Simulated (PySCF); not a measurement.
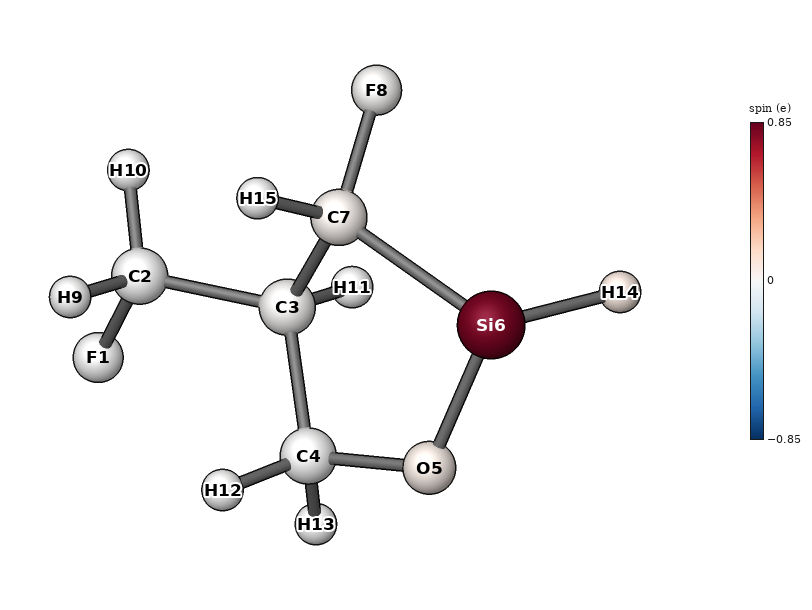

Atoms are coloured by their Mulliken spin populations. Charge 0, doublet. The geometry was computed by an optimisation with GFN2-xTB. No frequency run is at hand to confirm it as a minimum. Method: UKS B3LYP, pcH-1 on C F H O Si, non-relativistic (PySCF 2.14.0).

Which atom carries the largest spin population?

Si6 (0.81 e).

Which atom has the lowest spin population?

F1, C2, C4, H9, H10, H11, H12, H13, H15 (0.00 e).

Give the Mulliken spin populations atom by atom.

```csv
atom,value (e)
F1,0.00
C2,0.00
C3,0.01
C4,0.00
O5,0.06
Si6,0.81
C7,0.03
F8,0.01
H9,0.00
H10,0.00
H11,0.00
H12,0.00
H13,0.00
H14,0.08
H15,0.00
```

Mulliken values depend strongly on the basis set. The geometry is semi-empirical. Around Si such bond lengths and angles can be off by a tenth of an ångström or more and by several degrees, and values that hang on the shape move with them.

Timing: the PySCF run behind this (15 atoms in its input) took 78 s of wall time on one thread of Intel Xeon at 2.6 GHz, with a peak memory of 0.96 GiB. The host was shared with other jobs, which can slow a run.
